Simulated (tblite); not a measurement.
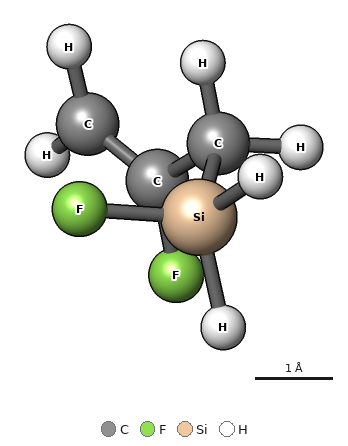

The structure as given in the input (ball-and-stick view, seen at an oblique angle).

Geometry relaxation of C₃H₆F₂Si

The run: geometry relaxation of C₃H₆F₂Si. Method and program: GFN2-xTB geometry optimisation, dihedral held, gas phase (tblite 0.8.0).

It belongs to a series of runs on one base structure; here: dihedral 1-3-4-5 = 300 deg.

**The input**
```
{"job": {"kind": "relax", "xc": "GFN2-xTB", "basis": "xTB"}, "charge": 0, "multiplicity": 1}
C      2.121900     0.110900    -0.128000
C      0.944300    -0.535400    -0.052000
F      0.884100    -1.758400    -0.629700
C     -0.256000    -0.026500     0.686900
Si    -1.753600     0.248200    -0.371300
F     -1.368400     1.340000    -1.494200
H      2.264400     1.086800     0.329700
H      2.952300    -0.322100    -0.661500
H     -0.012200     0.897400     1.218300
H     -0.513800    -0.765100     1.477000
H     -2.155900    -1.002900    -1.076700
H     -2.906400     0.765400     0.407800
```

The first line tells a small driver script what to run in tblite; the rest is the geometry in Å.

Hardware: 1 CPU thread, shared host.

Launch command:
```bash
OMP_NUM_THREADS=1 python <driver script> task.json out
```

**Output**
```
step      E/eV     max force
  0    -563.51581    1.980
  1    -563.59622    1.301
  2    -563.62362    0.497
  3    -563.63376    0.391
  4    -563.64921    0.254
  5    -563.65322    0.242
  6    -563.65762    0.164
  7    -563.65969    0.173
  8    -563.66189    0.138
  9    -563.66328    0.118
 10    -563.66468    0.115
 11    -563.66590    0.100
 12    -563.66681    0.087
 13    -563.66732    0.072
 14    -563.66770    0.064
 15    -563.66814    0.077
 16    -563.66858    0.065
 17    -563.66896    0.055
 18    -563.66931    0.049
 19    -563.66975    0.068
 20    -563.67033    0.079
 21    -563.67091    0.084
 22    -563.67131    0.077
 23    -563.67158    0.053
 24    -563.67186    0.047
 25    -563.67216    0.056
 26    -563.67244    0.050
 27    -563.67269    0.049
 28    -563.67295    0.049
 29    -563.67328    0.078
 30    -563.67362    0.085
 31    -563.67384    0.064
 32    -563.67398    0.053
 33    -563.67411    0.049
 34    -563.67428    0.040
 35    -563.67446    0.035
 36    -563.67457    0.028
 37    -563.67463    0.037
 38    -563.67468    0.056
 39    -563.67477    0.075
 40    -563.67490    0.087
 41    -563.67507    0.080
 42    -563.67525    0.065
 43    -563.67544    0.044
 44    -563.67568    0.049
 45    -563.67602    0.059
 46    -563.67641    0.061
 47    -563.67673    0.040
 48    -563.67697    0.050
 49    -563.67720    0.054
 50    -563.67747    0.063
 51    -563.67775    0.045
 52    -563.67796    0.033
 53    -563.67808    0.026
 54    -563.67817    0.030
 55    -563.67826    0.028
 56    -563.67834    0.022
 57    -563.67840    0.022
 58    -563.67845    0.032
 59    -563.67853    0.040
 60    -563.67863    0.039
 61    -563.67872    0.029
 62    -563.67876    0.018
 63    -563.67878    0.016
 64    -563.67880    0.016
 65    -563.67882    0.017
 66    -563.67884    0.021
 67    -563.67886    0.027
 68    -563.67887    0.029
 69    -563.67889    0.029
```

**Trajectory as extended XYZ (Å, eV, eV/Å), 18 of the 70 frames kept, from step=0 to step=69**
```
12
Properties=species:S:1:pos:R:3:forces:R:3 step=0 energy=-563.51581
C     2.1219    0.1109   -0.1280   -0.9830  -0.2430   0.1300
C     0.9443   -0.5354   -0.0520    1.5820   1.1520   0.3010
F     0.8841   -1.7584   -0.6297   -0.5300   0.1430   0.1740
C    -0.2560   -0.0265    0.6869    0.6360  -0.8180   0.8810
Si   -1.7536    0.2482   -0.3713   -1.5150  -0.4280  -0.8160
F    -1.3684    1.3400   -1.4942   -0.0800  -0.1090   0.1610
H     2.2644    1.0868    0.3297   -0.1060  -0.4490  -0.2310
H     2.9523   -0.3221   -0.6615   -0.0860   0.0640   0.0580
H    -0.0122    0.8974    1.2183    0.2610  -0.1360  -0.1590
H    -0.5138   -0.7651    1.4770    0.1140   0.2720  -0.4060
H    -2.1559   -1.0029   -1.0767    0.2290   0.5740   0.1730
H    -2.9064    0.7654    0.4078    0.4770  -0.0230  -0.2650
12
Properties=species:S:1:pos:R:3:forces:R:3 step=4 energy=-563.64921
C     2.1241    0.1157   -0.1324    0.0090   0.0380   0.0470
C     0.9720   -0.5134   -0.0192   -0.1370   0.0250  -0.0320
F     0.8394   -1.7290   -0.6058   -0.1610  -0.0710   0.0390
C    -0.2454   -0.0438    0.6946    0.0310   0.0180   0.2510
Si   -1.7901    0.2222   -0.3916    0.1540  -0.1270   0.0140
F    -1.3826    1.3346   -1.4773   -0.0520   0.0140  -0.0380
H     2.2602    1.0742    0.3213    0.0730   0.1310   0.0250
H     2.9486   -0.3173   -0.6618    0.0810  -0.0240  -0.0830
H     0.0092    0.8859    1.2067   -0.0080  -0.0300  -0.0180
H    -0.5055   -0.7713    1.4696    0.0510  -0.0190  -0.0690
H    -2.1496   -0.9912   -1.0900   -0.0130  -0.0690  -0.1770
H    -2.8796    0.7715    0.3921   -0.0280   0.1130   0.0410
12
Properties=species:S:1:pos:R:3:forces:R:3 step=8 energy=-563.66189
C     2.1267    0.1194   -0.1301   -0.0360  -0.0310  -0.0340
C     0.9674   -0.5031   -0.0172    0.0030  -0.0650   0.0210
F     0.8038   -1.7246   -0.5908    0.0350   0.0250  -0.0070
C    -0.2427   -0.0472    0.7130   -0.0080   0.1170  -0.0580
Si   -1.7825    0.2066   -0.3891   -0.0280  -0.0470  -0.0360
F    -1.3934    1.3256   -1.4797   -0.0130  -0.0380   0.0140
H     2.2709    1.0850    0.3196    0.0200  -0.0610  -0.0400
H     2.9507   -0.3145   -0.6704   -0.0710   0.0400   0.0090
H     0.0135    0.8855    1.2107   -0.0560   0.0270   0.1230
H    -0.4968   -0.7872    1.4717    0.0440  -0.0210   0.0600
H    -2.1474   -0.9953   -1.1215    0.0450   0.0620  -0.0250
H    -2.8695    0.7880    0.3899    0.0660  -0.0080  -0.0260
12
Properties=species:S:1:pos:R:3:forces:R:3 step=12 energy=-563.66681
C     2.1205    0.1185   -0.1341    0.0070   0.0230  -0.0200
C     0.9618   -0.5007   -0.0143   -0.0090   0.0100   0.0500
F     0.7953   -1.7216   -0.5875    0.0000   0.0220  -0.0010
C    -0.2446   -0.0419    0.7223   -0.0010  -0.0110   0.0500
Si   -1.7812    0.1995   -0.3885    0.0480  -0.0080  -0.0120
F    -1.3963    1.3096   -1.4876    0.0250   0.0280  -0.0170
H     2.2798    1.0808    0.3121   -0.0310   0.0210   0.0150
H     2.9411   -0.3095   -0.6776    0.0030  -0.0590  -0.0640
H     0.0007    0.8877    1.2371   -0.0260  -0.0470   0.0010
H    -0.4831   -0.7932    1.4800   -0.0100   0.0450  -0.0120
H    -2.1373   -0.9868   -1.1428    0.0180  -0.0230  -0.0090
H    -2.8561    0.7959    0.3871   -0.0240  -0.0020   0.0190
12
Properties=species:S:1:pos:R:3:forces:R:3 step=16 energy=-563.66858
C     2.1197    0.1210   -0.1402   -0.0050  -0.0110   0.0070
C     0.9621   -0.4981   -0.0054    0.0150   0.0150  -0.0260
F     0.7920   -1.7154   -0.5855   -0.0100  -0.0090   0.0120
C    -0.2450   -0.0416    0.7299   -0.0040  -0.0190  -0.0150
Si   -1.7750    0.1975   -0.3914   -0.0190   0.0330   0.0050
F    -1.3917    1.3086   -1.4920    0.0230   0.0010   0.0190
H     2.2776    1.0820    0.3109    0.0210  -0.0040  -0.0210
H     2.9330   -0.3170   -0.6916   -0.0490   0.0250  -0.0050
H    -0.0081    0.8841    1.2499    0.0170   0.0440   0.0130
H    -0.4830   -0.7910    1.4855   -0.0450  -0.0360   0.0290
H    -2.1284   -0.9875   -1.1513    0.0260  -0.0020   0.0140
H    -2.8526    0.7957    0.3874    0.0300  -0.0370  -0.0310
12
Properties=species:S:1:pos:R:3:forces:R:3 step=20 energy=-563.67033
C     2.1160    0.1228   -0.1441   -0.0340   0.0090  -0.0040
C     0.9595   -0.4946    0.0004   -0.0620  -0.0240   0.0420
F     0.7858   -1.7121   -0.5801   -0.0080   0.0000   0.0120
C    -0.2463   -0.0418    0.7409   -0.0190   0.0240   0.0350
Si   -1.7668    0.1983   -0.3954    0.0470  -0.0350   0.0020
F    -1.3788    1.3120   -1.4905    0.0260   0.0100   0.0100
H     2.2819    1.0836    0.3034    0.0270   0.0000  -0.0170
H     2.9133   -0.3196   -0.7120    0.0260   0.0240  -0.0140
H    -0.0140    0.8870    1.2646    0.0100  -0.0640  -0.0360
H    -0.4952   -0.7940    1.4948    0.0160   0.0330  -0.0490
H    -2.1099   -0.9894   -1.1565    0.0270   0.0110   0.0100
H    -2.8448    0.7859    0.3808   -0.0560   0.0130   0.0100
12
Properties=species:S:1:pos:R:3:forces:R:3 step=24 energy=-563.67186
C     2.1071    0.1250   -0.1496    0.0060   0.0000  -0.0220
C     0.9526   -0.4933    0.0100    0.0350  -0.0210  -0.0180
F     0.7774   -1.7100   -0.5720   -0.0120  -0.0240   0.0080
C    -0.2507   -0.0423    0.7513    0.0160   0.0140  -0.0260
Si   -1.7575    0.1993   -0.3963   -0.0450   0.0110   0.0000
F    -1.3601    1.3146   -1.4868    0.0160   0.0020   0.0240
H     2.2900    1.0848    0.2932   -0.0230   0.0040   0.0010
H     2.8973   -0.3157   -0.7305   -0.0050   0.0040   0.0060
H    -0.0151    0.8826    1.2731    0.0130   0.0280   0.0360
H    -0.5055   -0.7951    1.4983    0.0060  -0.0190   0.0230
H    -2.0876   -0.9897   -1.1585    0.0150  -0.0070  -0.0120
H    -2.8474    0.7779    0.3742   -0.0220   0.0060  -0.0210
12
Properties=species:S:1:pos:R:3:forces:R:3 step=28 energy=-563.67295
C     2.1011    0.1275   -0.1591    0.0010  -0.0160   0.0090
C     0.9511   -0.4959    0.0137   -0.0400   0.0200  -0.0110
F     0.7691   -1.7146   -0.5632    0.0200   0.0080   0.0140
C    -0.2509   -0.0411    0.7576   -0.0050   0.0030   0.0300
Si   -1.7580    0.2020   -0.3949    0.0420  -0.0200   0.0140
F    -1.3406    1.3166   -1.4790   -0.0090   0.0110   0.0210
H     2.2888    1.0864    0.2849   -0.0450  -0.0080  -0.0140
H     2.8875   -0.3120   -0.7444    0.0200  -0.0120  -0.0100
H    -0.0130    0.8814    1.2863    0.0000  -0.0200  -0.0140
H    -0.5089   -0.7969    1.5029    0.0200   0.0130  -0.0100
H    -2.0664   -0.9904   -1.1631   -0.0020   0.0180   0.0010
H    -2.8591    0.7752    0.3643   -0.0030   0.0020  -0.0300
12
Properties=species:S:1:pos:R:3:forces:R:3 step=32 energy=-563.67398
C     2.0959    0.1260   -0.1671   -0.0110   0.0120   0.0000
C     0.9457   -0.4944    0.0132    0.0060  -0.0510   0.0150
F     0.7650   -1.7185   -0.5518   -0.0040  -0.0070  -0.0080
C    -0.2514   -0.0412    0.7663    0.0160   0.0270  -0.0040
Si   -1.7533    0.2035   -0.3896    0.0140  -0.0240  -0.0270
F    -1.3236    1.3205   -1.4659   -0.0060   0.0290   0.0060
H     2.2758    1.0871    0.2738   -0.0030   0.0220  -0.0180
H     2.8818   -0.3106   -0.7570   -0.0180  -0.0010   0.0200
H    -0.0095    0.8786    1.2965   -0.0050  -0.0020  -0.0080
H    -0.5074   -0.7988    1.5080    0.0140  -0.0200   0.0230
H    -2.0474   -0.9871   -1.1666   -0.0070   0.0130   0.0050
H    -2.8710    0.7730    0.3463    0.0040   0.0020  -0.0050
12
Properties=species:S:1:pos:R:3:forces:R:3 step=37 energy=-563.67463
C     2.0885    0.1285   -0.1721   -0.0030  -0.0010  -0.0010
C     0.9439   -0.4991    0.0174   -0.0140  -0.0190   0.0040
F     0.7626   -1.7237   -0.5462    0.0160  -0.0060   0.0120
C    -0.2509   -0.0463    0.7739   -0.0020   0.0310   0.0000
Si   -1.7471    0.2065   -0.3886    0.0050  -0.0310  -0.0200
F    -1.3115    1.3267   -1.4597    0.0000   0.0190   0.0190
H     2.2652    1.0946    0.2595   -0.0050   0.0020  -0.0100
H     2.8732   -0.3104   -0.7607    0.0080   0.0050  -0.0030
H    -0.0089    0.8752    1.3016    0.0030  -0.0110   0.0010
H    -0.5018   -0.8047    1.5174   -0.0100   0.0070  -0.0050
H    -2.0370   -0.9815   -1.1691   -0.0070  -0.0070  -0.0130
H    -2.8755    0.7724    0.3328    0.0090   0.0100   0.0130
12
Properties=species:S:1:pos:R:3:forces:R:3 step=41 energy=-563.67507
C     2.0828    0.1303   -0.1762    0.0080   0.0120  -0.0050
C     0.9419   -0.5018    0.0201   -0.0020  -0.0520  -0.0070
F     0.7693   -1.7315   -0.5366    0.0010   0.0040   0.0260
C    -0.2540   -0.0512    0.7769    0.0370   0.0660  -0.0130
Si   -1.7466    0.2076   -0.3904    0.0340  -0.0680  -0.0250
F    -1.3000    1.3324   -1.4523   -0.0070   0.0090   0.0150
H     2.2551    1.1017    0.2451   -0.0080   0.0060   0.0020
H     2.8705   -0.3076   -0.7621   -0.0090   0.0010  -0.0020
H    -0.0067    0.8691    1.3053   -0.0220  -0.0110  -0.0120
H    -0.5039   -0.8071    1.5222   -0.0210  -0.0190  -0.0090
H    -2.0353   -0.9806   -1.1761    0.0000   0.0410   0.0130
H    -2.8726    0.7768    0.3302   -0.0100   0.0110   0.0160
12
Properties=species:S:1:pos:R:3:forces:R:3 step=45 energy=-563.67602
C     2.0712    0.1376   -0.1869   -0.0130  -0.0140  -0.0050
C     0.9416   -0.5104    0.0258    0.0240   0.0010   0.0400
F     0.7847   -1.7504   -0.5079   -0.0020  -0.0350   0.0090
C    -0.2551   -0.0623    0.7821   -0.0120  -0.0100   0.0070
Si   -1.7397    0.2068   -0.3914   -0.0110   0.0520   0.0260
F    -1.2744    1.3383   -1.4387   -0.0130   0.0030   0.0080
H     2.2296    1.1203    0.2131   -0.0100  -0.0060   0.0060
H     2.8619   -0.3016   -0.7669    0.0100   0.0080  -0.0180
H    -0.0100    0.8551    1.3124   -0.0040   0.0460   0.0140
H    -0.5123   -0.8180    1.5274    0.0120  -0.0020  -0.0550
H    -2.0327   -0.9668   -1.1910   -0.0130  -0.0150  -0.0120
H    -2.8642    0.7893    0.3281    0.0320  -0.0300  -0.0180
12
Properties=species:S:1:pos:R:3:forces:R:3 step=49 energy=-563.67720
C     2.0553    0.1442   -0.2038    0.0130  -0.0060   0.0040
C     0.9435   -0.5223    0.0406   -0.0150  -0.0150  -0.0110
F     0.8030   -1.7778   -0.4643    0.0020   0.0130   0.0380
C    -0.2567   -0.0733    0.7908    0.0110   0.0340  -0.0010
Si   -1.7295    0.2126   -0.3905    0.0170  -0.0210  -0.0470
F    -1.2392    1.3491   -1.4189   -0.0110   0.0390  -0.0290
H     2.1946    1.1394    0.1730    0.0010  -0.0170  -0.0040
H     2.8491   -0.2913   -0.7827    0.0050   0.0130  -0.0050
H    -0.0160    0.8445    1.3260    0.0010  -0.0230   0.0030
H    -0.5251   -0.8334    1.5240    0.0120  -0.0260   0.0190
H    -2.0250   -0.9497   -1.2089   -0.0050   0.0110   0.0140
H    -2.8533    0.7961    0.3210   -0.0300  -0.0020   0.0200
12
Properties=species:S:1:pos:R:3:forces:R:3 step=53 energy=-563.67808
C     2.0445    0.1474   -0.2156    0.0000   0.0070  -0.0030
C     0.9456   -0.5322    0.0506    0.0060   0.0040  -0.0100
F     0.8232   -1.8019   -0.4191   -0.0030  -0.0140   0.0100
C    -0.2581   -0.0836    0.7955   -0.0010  -0.0100  -0.0130
Si   -1.7210    0.2206   -0.3964   -0.0030   0.0130   0.0110
F    -1.2172    1.3643   -1.4119   -0.0240   0.0000   0.0010
H     2.1623    1.1531    0.1382    0.0130   0.0120   0.0000
H     2.8447   -0.2797   -0.7916   -0.0020  -0.0100   0.0050
H    -0.0205    0.8310    1.3365    0.0070  -0.0170   0.0180
H    -0.5288   -0.8514    1.5216   -0.0070   0.0210  -0.0040
H    -2.0283   -0.9325   -1.2224    0.0070   0.0070  -0.0010
H    -2.8456    0.8029    0.3208    0.0090  -0.0130  -0.0140
12
Properties=species:S:1:pos:R:3:forces:R:3 step=57 energy=-563.67840
C     2.0432    0.1487   -0.2186   -0.0060  -0.0030  -0.0010
C     0.9465   -0.5333    0.0511    0.0020  -0.0070   0.0130
F     0.8261   -1.8078   -0.4073    0.0150   0.0110  -0.0060
C    -0.2580   -0.0849    0.7946    0.0040   0.0160   0.0150
Si   -1.7191    0.2241   -0.3972    0.0040  -0.0110  -0.0030
F    -1.2194    1.3691   -1.4126   -0.0150   0.0080  -0.0010
H     2.1605    1.1559    0.1325    0.0000  -0.0060  -0.0140
H     2.8435   -0.2793   -0.7939    0.0050  -0.0100   0.0060
H    -0.0198    0.8252    1.3428    0.0090   0.0070  -0.0020
H    -0.5317   -0.8517    1.5197   -0.0110  -0.0140  -0.0070
H    -2.0263   -0.9281   -1.2242    0.0090   0.0010  -0.0060
H    -2.8450    0.8001    0.3192   -0.0150   0.0070   0.0060
12
Properties=species:S:1:pos:R:3:forces:R:3 step=61 energy=-563.67872
C     2.0421    0.1494   -0.2219    0.0050  -0.0070   0.0140
C     0.9488   -0.5352    0.0553    0.0040  -0.0150  -0.0130
F     0.8357   -1.8130   -0.3963    0.0000   0.0130   0.0060
C    -0.2575   -0.0865    0.7959    0.0000   0.0250  -0.0140
Si   -1.7182    0.2284   -0.3967   -0.0050  -0.0160  -0.0150
F    -1.2274    1.3751   -1.4150   -0.0060   0.0030   0.0170
H     2.1571    1.1595    0.1212   -0.0020  -0.0010  -0.0110
H     2.8451   -0.2820   -0.7911   -0.0040  -0.0040   0.0020
H    -0.0159    0.8207    1.3478   -0.0080  -0.0020   0.0010
H    -0.5377   -0.8567    1.5149    0.0000  -0.0060   0.0050
H    -2.0243   -0.9221   -1.2281    0.0130   0.0090   0.0070
H    -2.8470    0.8004    0.3202    0.0030   0.0000   0.0030
12
Properties=species:S:1:pos:R:3:forces:R:3 step=65 energy=-563.67882
C     2.0377    0.1504   -0.2263    0.0020   0.0030  -0.0040
C     0.9487   -0.5376    0.0586   -0.0100  -0.0080   0.0060
F     0.8426   -1.8195   -0.3811   -0.0040  -0.0060   0.0000
C    -0.2588   -0.0897    0.7986    0.0050   0.0140   0.0040
Si   -1.7158    0.2310   -0.3966    0.0060  -0.0120  -0.0050
F    -1.2191    1.3801   -1.4085   -0.0030   0.0160   0.0060
H     2.1462    1.1653    0.1037    0.0030   0.0020  -0.0020
H     2.8405   -0.2816   -0.7952    0.0020  -0.0050   0.0040
H    -0.0171    0.8148    1.3549   -0.0080   0.0030  -0.0040
H    -0.5414   -0.8618    1.5152    0.0060   0.0010  -0.0080
H    -2.0162   -0.9155   -1.2339    0.0030  -0.0080  -0.0030
H    -2.8467    0.8022    0.3168   -0.0030   0.0000   0.0070
12
Properties=species:S:1:pos:R:3:forces:R:3 step=69 energy=-563.67889
C     2.0396    0.1498   -0.2250   -0.0030   0.0010  -0.0070
C     0.9491   -0.5365    0.0583   -0.0050  -0.0170  -0.0030
F     0.8426   -1.8189   -0.3811    0.0000   0.0020   0.0020
C    -0.2589   -0.0893    0.7969    0.0010   0.0290  -0.0020
Si   -1.7171    0.2319   -0.3965    0.0030  -0.0200  -0.0160
F    -1.2238    1.3819   -1.4097   -0.0050   0.0100   0.0140
H     2.1487    1.1655    0.1026    0.0020   0.0000   0.0020
H     2.8424   -0.2846   -0.7920    0.0050  -0.0030   0.0020
H    -0.0194    0.8154    1.3537   -0.0010   0.0020   0.0010
H    -0.5406   -0.8625    1.5121   -0.0020  -0.0040   0.0050
H    -2.0149   -0.9163   -1.2335    0.0010   0.0050   0.0030
H    -2.8471    0.8016    0.3203    0.0040  -0.0040  -0.0020
```

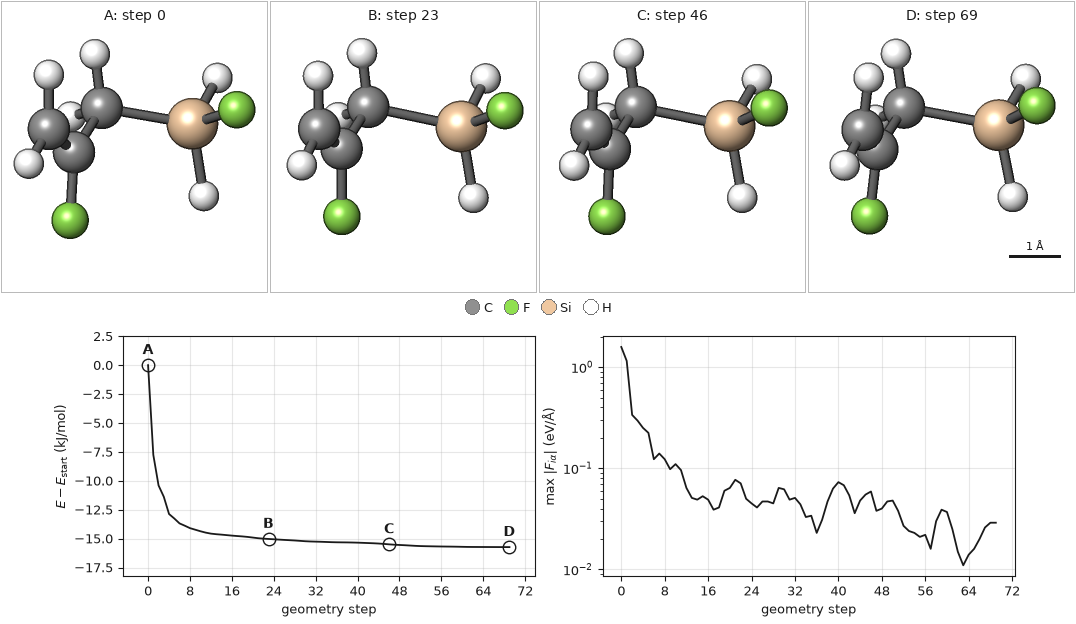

Frames of the relaxation (ball-and-stick view, seen at a tilt) above the curves, on which the letters mark them (steps are counted from 0).

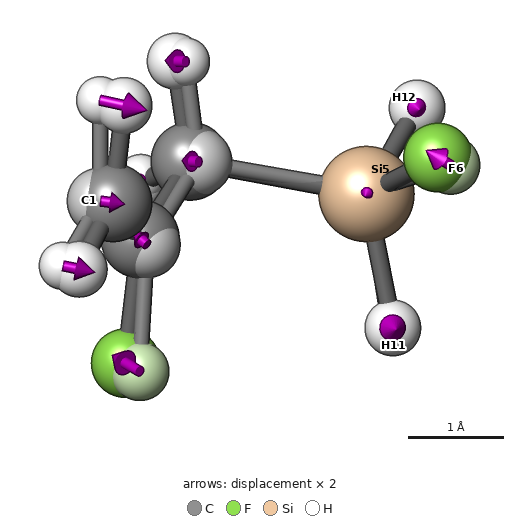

Start (faint) and end (solid) with the displacements as pink arrows, magnified 2 times (ball-and-stick view, seen at a tilt). The two geometries are laid on each other by the best rigid fit. The energy falls by 15.7 kJ/mol in 69 geometry steps. The largest force component goes from 1.6 to 0.029 eV/Å. H7 moves most after the best rigid fit: 0.27 Å. By element the largest moves are H 0.27 Å, F 0.26 Å, C 0.13 Å, Si 0.05 Å. Distances before and after: C4–Si5 1.854 → 1.911 Å, Si5–H11 1.492 → 1.452 Å, Si5–H12 1.484 → 1.454 Å, C1–C2 1.345 → 1.319 Å. Among the angles that change: H11–Si5–H12 109.3° → 115.8°, F3–C2–C4 118.8° → 112.4°, C1–C2–C4 124.5° → 128.5°. (Atoms are counted from 1 in the order of the input.)

**Results in brief**

- outcome: converged
- total energy: −563.6789 eV
- wall time: 0.84 s
- peak memory: 0.17 GiB

Hardware: one thread of Arm Neoverse N1. The machine was shared with other jobs.
